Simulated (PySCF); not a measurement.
# Ti(OMe)4: NMR shifts, electronic excitations, spin-spin couplings and core binding energies at several levels of theory

How much do the NMR shifts, electronic excitations, spin-spin couplings and core binding energies of Ti(OMe)4 (`C[O][Ti]([O]C)([O]C)[O]C`) depend on the level of theory, and what does each level cost?

The runs use PySCF 2.14.0, with density-fitted response routines of our own; the level of theory stands in each step. All values are computed, except where a source is named. Atoms are numbered from 0 throughout.

### 1 The molecule as given

21 atoms, charge 0, multiplicity 1; geometry from: GFN2-xTB. The atoms were then displaced at random by about 0.03 Å, so the start is not that level's minimum.

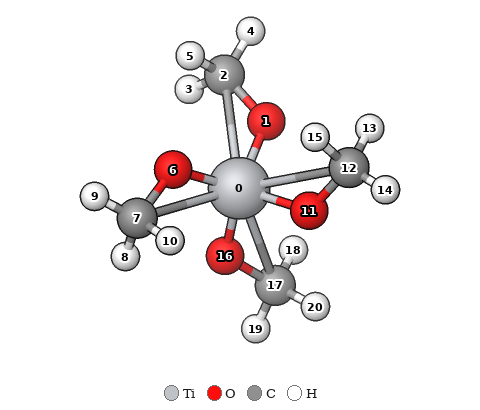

As it starts; titanium light grey, oxygen red, carbon grey, hydrogen white, atoms numbered.

### 2 Optimising the geometry at PBE0-D3(BJ)/def2-SVP

What the job is given:

```
{"job": {"xc": "PBE0", "basis": "def2-SVP", "d3": "d3bj", "grid": 1, "maxiter": 40, "shake": 0.03, "kind": "geom"}, "charge": 0, "multiplicity": 1}
Ti     0.032850    -0.143590    -0.037240
O      0.074310    -0.127780     1.672390
C      1.075020    -0.702510     2.369010
H      1.181470    -1.789230     2.321010
H      1.051520    -0.424660     3.422310
H      2.099630    -0.345200     1.995300
O      1.595070    -0.016580    -0.730090
C      1.828210    -0.171250    -2.112110
H      1.312380    -1.111120    -2.386090
H      2.855860    -0.240800    -2.263300
H      1.330570     0.648920    -2.640310
O     -0.921450     1.348830    -0.482810
C     -0.790770     2.609970     0.075480
H     -0.907480     2.517230     1.216680
H     -1.420850     3.292020    -0.300580
H      0.323430     2.964930    -0.073150
O     -0.846750    -1.431130    -0.678900
C     -2.227510    -1.655540    -0.366050
H     -2.356410    -1.815170     0.711600
H     -2.618670    -2.569340    -0.871540
H     -2.857190    -0.822020    -0.771200
```

The run is started by

```console
$ OMP_NUM_THREADS=2 python probes_run.py task.json out
```

The driver reads the jobs from task.json and runs them one after another.

The log of the run:

```text
step   0  E = -1308.97740315  max force = 0.099286
step   1  E = -1309.01825363  max force = 0.026942
step   2  E = -1309.02197917  max force = 0.010567
step   3  E = -1309.02459826  max force = 0.008067
step   4  E = -1309.02643892  max force = 0.013620
step   5  E = -1309.02876942  max force = 0.019199
step   6  E = -1309.03029087  max force = 0.014960
step   7  E = -1309.03134756  max force = 0.004976
step   8  E = -1309.03158441  max force = 0.004706
step   9  E = -1309.03173906  max force = 0.003134
step  10  E = -1309.03185080  max force = 0.003502
step  11  E = -1309.03194202  max force = 0.002478
step  12  E = -1309.03200991  max force = 0.002801
step  13  E = -1309.03212763  max force = 0.001730
step  14  E = -1309.03225308  max force = 0.001155
step  15  E = -1309.03239554  max force = 0.001177
step  16  E = -1309.03256903  max force = 0.001261
step  17  E = -1309.03274496  max force = 0.001239
step  18  E = -1309.03291042  max force = 0.001000
step  19  E = -1309.03300929  max force = 0.001039
step  20  E = -1309.03304097  max force = 0.000962
step  21  E = -1309.03310866  max force = 0.001560
step  22  E = -1309.03313002  max force = 0.000750
step  23  E = -1309.03314818  max force = 0.000643
step  24  E = -1309.03316756  max force = 0.000552
step  25  E = -1309.03318480  max force = 0.000763
step  26  E = -1309.03323339  max force = 0.001456
step  27  E = -1309.03325647  max force = 0.000975
step  28  E = -1309.03327701  max force = 0.000547
step  29  E = -1309.03328784  max force = 0.000509
step  30  E = -1309.03330770  max force = 0.000760
step  31  E = -1309.03333904  max force = 0.001183
step  32  E = -1309.03336135  max force = 0.001552
step  33  E = -1309.03339089  max force = 0.001337
step  34  E = -1309.03343935  max force = 0.000690
step  35  E = -1309.03345063  max force = 0.000533
step  36  E = -1309.03347056  max force = 0.000416
step  37  E = -1309.03349666  max force = 0.000521
step  38  E = -1309.03350570  max force = 0.000609
step  39  E = -1309.03352414  max force = 0.000389
step  40  E = -1309.03354911  max force = 0.000516
optimisation not converged
```

Wall time 11 min (2 threads of Intel Xeon Platinum 8259CL at 2.50GHz, shared host); peak memory 1.2 GiB.

Relaxation path: (not every step is listed)

```csv
step,energy from step 0 (eV),largest force component (eV/Å)
0,0.0000,5.1055
1,-1.1116,1.3854
2,-1.2130,0.5434
3,-1.2842,0.4148
4,-1.3343,0.7004
5,-1.3977,0.9873
6,-1.4391,0.7693
7,-1.4679,0.2559
8,-1.4743,0.2420
10,-1.4816,0.1801
12,-1.4859,0.1440
14,-1.4925,0.0594
16,-1.5011,0.0648
18,-1.5104,0.0514
20,-1.5140,0.0495
22,-1.5164,0.0386
24,-1.5174,0.0284
26,-1.5192,0.0749
28,-1.5204,0.0281
30,-1.5212,0.0391
32,-1.5227,0.0798
34,-1.5248,0.0355
35,-1.5251,0.0274
36,-1.5257,0.0214
37,-1.5264,0.0268
38,-1.5266,0.0313
39,-1.5271,0.0200
40,-1.5278,0.0265
```

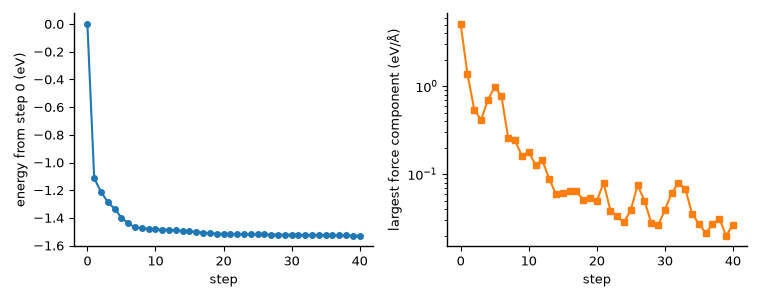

Energy and largest force along the relaxation.

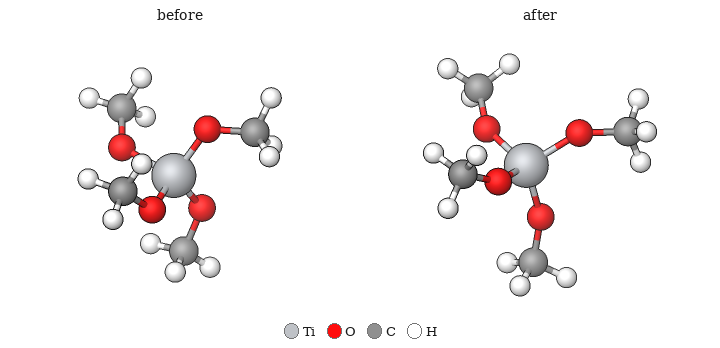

Before and after, at one scale.

Close pairs (by a distance rule), those that changed most:

```csv
bond,before (Å),after (Å),change (Å)
Ti0–C2,2.681,3.028,+0.347
Ti0–C7,2.744,3.080,+0.336
Ti0–C17,2.739,3.052,+0.313
Ti0–C12,2.876,3.051,+0.174
C12–H14,1.002,1.105,+0.103
Ti0–O16,1.686,1.780,+0.093
C12–H15,1.179,1.105,-0.074
Ti0–O1,1.710,1.782,+0.072
```

The next job starts from the end point, and lists it.

The optimisation stopped before it met its thresholds, so this geometry is not quite a stationary point, and what follows inherits that.

```csv
at the end point,value
point group (found at 0.08 Å tolerance),C1
"rotational constants (GHz, main isotopes)","1.007, 0.967, 0.863"
dipole moment (D),0.54
```

### 3 NMR shieldings: PBE0/pcSseg-2+pcSseg-1

What the job is given:

```
{"job": {"kind": "nmr", "xc": "PBE0", "basis": {"default": "pcSseg-1", "Ti": "pcSseg-2"}}, "charge": 0, "multiplicity": 1}
Ti    -0.047644    -0.105288     0.023232
O      0.677895    -0.301330     1.638899
C      1.832904    -0.585000     2.347602
H      1.701502    -1.492250     2.964482
H      2.088947     0.246898     3.027993
H      2.693918    -0.751925     1.673911
O      1.214729    -0.370440    -1.195110
C      1.688874    -0.681241    -2.453933
H      1.149226    -1.542816    -2.888471
H      2.761964    -0.941713    -2.410534
H      1.579171     0.174056    -3.145533
O     -0.705422     1.542194    -0.110970
C     -0.810157     2.825053     0.394086
H     -0.351152     2.905684     1.396974
H     -1.869817     3.125810     0.482495
H     -0.308501     3.553162    -0.268880
O     -1.378162    -1.260274    -0.226675
C     -2.733607    -1.521606    -0.281747
H     -3.081790    -2.013347     0.644862
H     -2.967893    -2.195277    -1.125827
H     -3.321744    -0.594369    -0.416446
```

Level: GIAO PBE0/pcSseg-1 Ti:pcSseg-2 NMR shielding, non-relativistic, gas phase.

The log of the run:

```text
coarse grid: 78560 points
cycle   1  E = -1309.0161256719  dE =  8.062e-01  |g| = 1.569e+00  |ddm| = 3.977e+00
cycle   2  E = -1303.4433404363  dE =  5.573e+00  |g| = 6.749e+00  |ddm| = 2.888e+00
cycle   3  E = -1309.2483021633  dE = -5.805e+00  |g| = 1.029e+00  |ddm| = 2.080e+00
cycle   4  E = -1309.4240535908  dE = -1.758e-01  |g| = 3.556e-01  |ddm| = 9.407e-01
cycle   5  E = -1309.4474148890  dE = -2.336e-02  |g| = 3.720e-02  |ddm| = 1.844e-01
cycle   6  E = -1309.4476493270  dE = -2.344e-04  |g| = 1.867e-02  |ddm| = 3.195e-02
cycle   7  E = -1309.4476992925  dE = -4.997e-05  |g| = 1.015e-02  |ddm| = 1.486e-02
cycle   8  E = -1309.4477187589  dE = -1.947e-05  |g| = 8.713e-04  |ddm| = 5.808e-03
cycle   9  E = -1309.4477188836  dE = -1.246e-07  |g| = 3.516e-04  |ddm| = 5.726e-04
final grid: 167384 points
cycle  10  E = -1309.4477536792  dE =  1.055e-07  |g| = 1.029e-03  |ddm| = 1.179e-03
cycle  11  E = -1309.4477522820  dE =  1.397e-06  |g| = 2.958e-03  |ddm| = 1.770e-03
cycle  12  E = -1309.4477538759  dE = -1.594e-06  |g| = 7.090e-05  |ddm| = 1.290e-03
cycle  13  E = -1309.4477538768  dE = -8.888e-10  |g| = 2.353e-05  |ddm| = 5.050e-05
converged SCF energy = -1309.4477538768

GIAO shielding tensors (ppm)
atom      isotropic    diamagn.    paramagn.     s11        s22        s33       span
  0 Ti      -1.084    1617.514   -1618.598    -29.299     -5.917     31.963     61.262
  1 O       46.251     405.515    -359.264   -219.882     45.243    313.392    533.274
  2 C      119.249     241.204    -121.955     85.861     92.464    179.421     93.560
  3 H       27.300      27.809      -0.510     24.173     25.570     32.156      7.983
  4 H       27.298      28.067      -0.769     24.157     25.666     32.070      7.913
  5 H       26.828      29.448      -2.620     24.487     26.159     29.838      5.351
  6 O       66.963     405.852    -338.889   -111.102      7.133    304.859    415.960
  7 C      119.560     240.768    -121.209     87.231     90.699    180.749     93.518
  8 H       26.940      28.752      -1.811     24.348     25.673     30.800      6.452
  9 H       27.507      27.583      -0.076     24.192     25.645     32.683      8.491
 10 H       27.093      28.585      -1.493     24.229     25.568     31.481      7.253
 11 O       57.508     405.543    -348.035   -178.935     37.643    313.817    492.752
 12 C      119.520     241.230    -121.710     87.053     91.455    180.051     92.998
 13 H       26.862      29.412      -2.550     24.428     25.988     30.169      5.741
 14 H       27.344      27.892      -0.548     24.119     25.624     32.288      8.170
 15 H       27.269      28.246      -0.977     24.179     25.576     32.051      7.872
 16 O       58.541     405.798    -347.257   -165.580     31.644    309.560    475.140
 17 C      119.410     240.806    -121.396     86.632     91.625    179.974     93.342
 18 H       27.196      28.061      -0.865     24.214     25.545     31.827      7.613
 19 H       27.453      27.613      -0.160     24.215     25.644     32.500      8.285
 20 H       26.889      29.255      -2.365     24.451     25.985     30.232      5.781
```

Wall time 71 s (2 threads of Intel Xeon Platinum 8259CL at 2.50GHz, shared host); peak memory 2.2 GiB.

The references, computed at this level on geometries of the same kind, shield at (ppm): 1H TMS 31.27, 13C TMS 184.4, 17O H2O 334.6, 49Ti TiCl4 -940. Their shielding less the atom's gives the shift. The references are single molecules in the gas phase, so shifts against H2O, NH3, PH3, H3PO4 or CFCl3 are not on the usual liquid scales and can be off by tens of ppm. Atoms listed in one row are averaged.

```csv
atoms,environment,σ (ppm),δ (ppm)
"C2, C7, C12, C17","carbon bonded to O, 3 H",119.4,65.0
"H3, H4, H5, H8, H9 and 7 more",hydrogen on a carbon bonded to O,27.16,4.10
Ti0,Ti bonded to 4 O,-1,-939
"O1, O6, O11, O16","oxygen bonded to C, Ti",57.3,277.2
```

The run also stored atomic charges by several schemes (e):

```csv
atoms,Mulliken,IAO,Hirshfeld,ESP fit
Ti0,1.34,1.45,0.66,0.97
"O1, O6, O11, O16",-0.65,-0.58,-0.26,-0.37
"C2, C7, C12, C17",0.00,-0.18,-0.03,-0.16
```

Mulliken charges:

Ti0 1.34; O1 -0.64; C2 0.00; H3 0.11; H4 0.10; H5 0.10; O6 -0.65; C7 0.01; H8 0.10; H9 0.10; H10 0.10; O11 -0.65; C12 0.00; H13 0.10; H14 0.10; H15 0.10; O16 -0.65; C17 0.00; H18 0.10; H19 0.10; H20 0.10

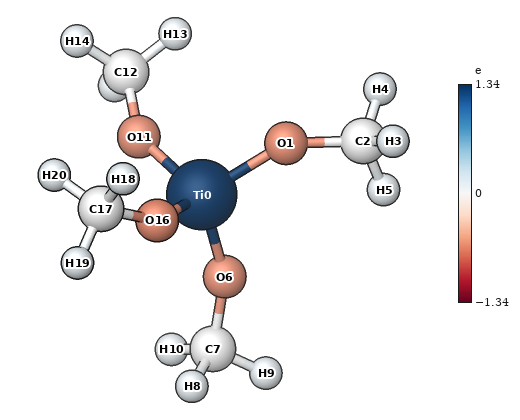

Mulliken charges, as colours on the atoms.

Mayer bond orders: Ti0–O1 1.00, Ti0–O6 0.99, Ti0–O11 1.00, Ti0–O16 0.99, O1–C2 0.93, O6–C7 0.93, O11–C12 0.93, O16–C17 0.93.

With diffuse functions Mulliken charges and Mayer bond orders lose their meaning; the other schemes are steadier.

Orbitals, density, ELF and potential are computed afterwards from the orbital file.

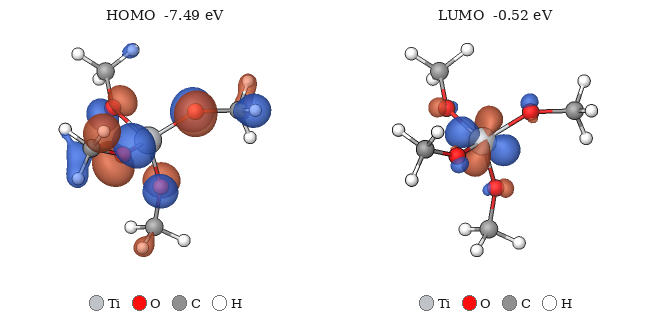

Frontier orbitals at PBE0/pcSseg-2+pcSseg-1; each surface holds 70 % of the orbital's density, blue and red mark the sign.

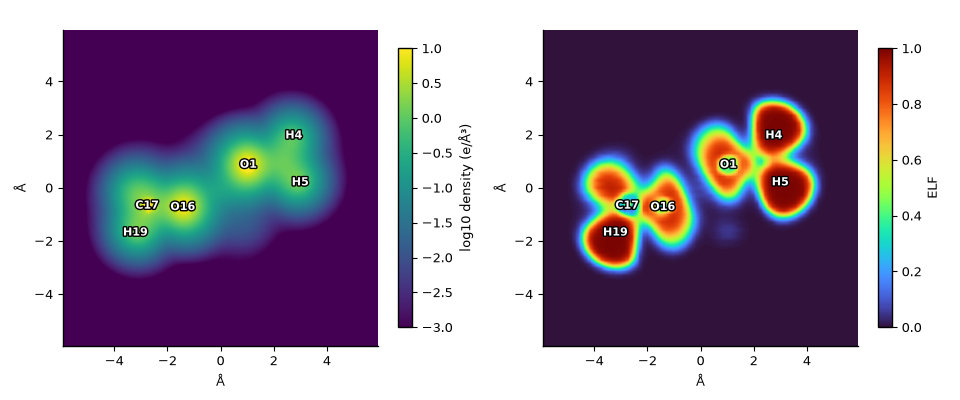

Density (left) and ELF (right) in a plane through or near 6 of the atoms.

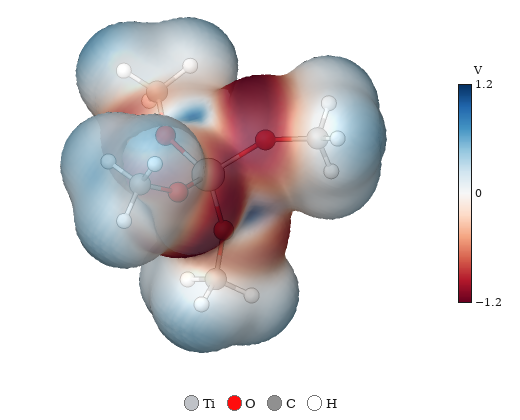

Electrostatic potential on the surface of density 0.002 e/bohr³; red is low, blue high. It runs from -1.20 V near O1 to 0.58 V near Ti0.

### 4 TDDFT and polarisability: wB97X-D/def2-SVPD

Same as in step 3 but for these lines:

```diff
@@ -1,2 +1,2 @@
-{"job": {"kind": "nmr", "xc": "PBE0", "basis": {"default": "pcSseg-1", "Ti": "pcSseg-2"}}, "charge": 0, "multiplicity": 1}
+{"job": {"kind": "uv", "xc": "wB97X-D", "basis": "def2-SVPD", "ip": false, "nstates": 15}, "charge": 0, "multiplicity": 1}
 Ti    -0.047644    -0.105288     0.023232
```

Method: TDDFT wB97X-D/def2-SVPD, vertical, gas phase, core orbitals frozen in the response.

The log of the run:

```text
coarse grid: 78560 points
cycle   1  E = -1309.1497530212  dE =  8.118e-01  |g| = 1.525e+00  |ddm| = 7.537e+00
cycle   2  E = -1306.9812535044  dE =  2.168e+00  |g| = 4.123e+00  |ddm| = 5.887e+00
cycle   3  E = -1309.5486873230  dE = -2.567e+00  |g| = 5.758e-01  |ddm| = 3.994e+00
cycle   4  E = -1309.6099038077  dE = -6.122e-02  |g| = 1.842e-01  |ddm| = 1.198e+00
cycle   5  E = -1309.6173272707  dE = -7.423e-03  |g| = 1.697e-02  |ddm| = 3.190e-01
cycle   6  E = -1309.6173950969  dE = -6.783e-05  |g| = 7.477e-03  |ddm| = 4.667e-02
cycle   7  E = -1309.6174063527  dE = -1.126e-05  |g| = 4.263e-03  |ddm| = 1.225e-02
cycle   8  E = -1309.6174099118  dE = -3.559e-06  |g| = 6.737e-04  |ddm| = 4.576e-03
final grid: 167384 points
cycle   9  E = -1309.6171109808  dE = -2.349e-06  |g| = 8.973e-04  |ddm| = 1.622e-02
cycle  10  E = -1309.6171108942  dE =  8.663e-08  |g| = 1.209e-03  |ddm| = 2.709e-03
cycle  11  E = -1309.6171111607  dE = -2.665e-07  |g| = 9.485e-05  |ddm| = 1.079e-03
cycle  12  E = -1309.6171111642  dE = -3.523e-09  |g| = 3.007e-05  |ddm| = 2.710e-04
cycle  13  E = -1309.6171111645  dE = -3.213e-10  |g| = 1.959e-05  |ddm| = 7.651e-05
converged SCF energy = -1309.6171111645

Static polarisability (au): isotropic 109.905, principal 102.881 111.871 114.962

Singlet excitations
state   eV       nm        f      main configurations
  1   5.3877    230.1   0.00103   H->L 0.94
  2   5.4605    227.1   0.00312   H-1->L 0.79
  3   5.7054    217.3   0.00673   H-2->L 0.35, H-2->L+1 0.30, H-1->L+1 0.23
  4   5.7935    214.0   0.01733   H-2->L 0.45, H-1->L+1 0.24, H-2->L+1 0.12
  5   5.8345    212.5   0.02519   H->L+1 0.66, H-1->L+1 0.09, H-4->L 0.08
  6   5.8575    211.7   0.01436   H-2->L+1 0.48, H-1->L+1 0.24
  7   6.1697    201.0   0.00086   H-5->L 0.32, H->L+4 0.18, H-1->L+3 0.13
  8   6.2085    199.7   0.00131   H->L+3 0.43, H-1->L+3 0.09
  9   6.2511    198.3   0.00559   H-4->L 0.34, H-4->L+1 0.19, H->L+3 0.08
 10   6.2897    197.1   0.00409   H-3->L+1 0.32, H-3->L 0.18, H-4->L+1 0.13
 11   6.3518    195.2   0.00199   H-1->L+4 0.33, H->L+3 0.16
 12   6.3866    194.1   0.01112   H-3->L 0.35, H-3->L+1 0.19
 13   6.4316    192.8   0.00912   H-1->L+3 0.32, H-4->L 0.17, H-5->L 0.12
 14   6.4672    191.7   0.00760   H-2->L+3 0.34, H-5->L 0.17, H-4->L+1 0.14
 15   6.4989    190.8   0.00936   H->L+4 0.41, H-5->L 0.11

Triplet excitations (Tamm-Dancoff, eV): 5.2396 5.2505 5.3293 5.3835
```

It took 1.7 min on 2 threads of Intel Xeon Platinum 8259CL at 2.50GHz, shared host; peak memory 2 GiB.

The orbitals next to the gap, with their largest atomic shares:

```csv
orbital,eV,atoms
HOMO−3,-10.31,"O11 30 %, O6 12 %, C12 10 %"
HOMO−2,-9.66,"O1 23 %, O11 17 %, O6 17 %"
HOMO−1,-9.54,"O16 21 %, O11 21 %, O6 20 %"
HOMO,-9.50,"O16 27 %, O1 21 %, O6 11 %"
LUMO,1.07,"Ti0 74 %, O11 5 %, O6 5 %"
LUMO+1,1.30,"Ti0 74 %, O1 6 %, O11 5 %"
LUMO+2,1.62,Ti0 62 %
```

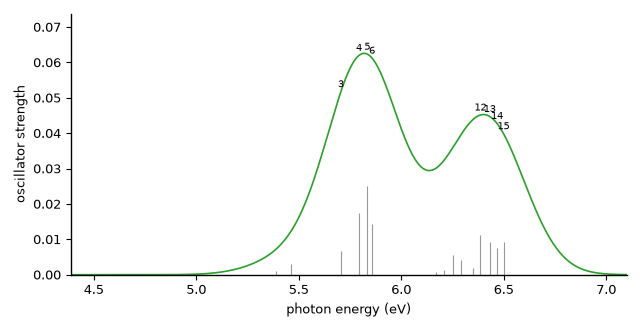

Absorption spectrum from the 15 singlet states computed; above the last one it falls off for lack of states. Lines are broadened to a width of 0.40 eV (Gaussian).

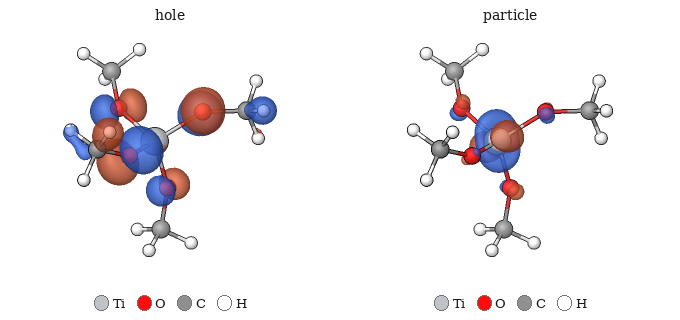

Leading natural transition orbitals of singlet state 5: the electron leaves the hole (left) for the particle orbital (right).

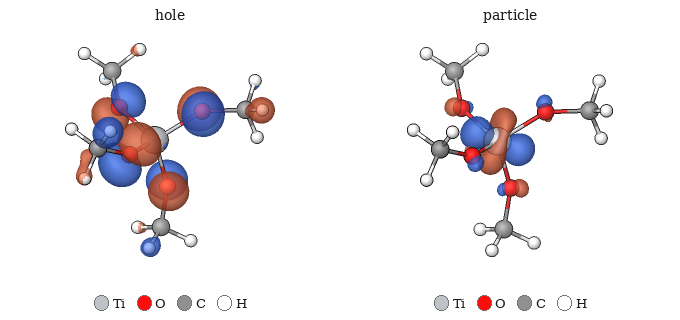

Leading natural transition orbitals of singlet state 1: the electron leaves the hole (left) for the particle orbital (right).

Ground-state properties from the same run:

```csv
property,computed
dipole moment (D),0.51
polarisability (Å³),16.29
HOMO–LUMO gap (eV),10.57
−ε(HOMO) (eV),9.50
```

[end of part 1 of 3]
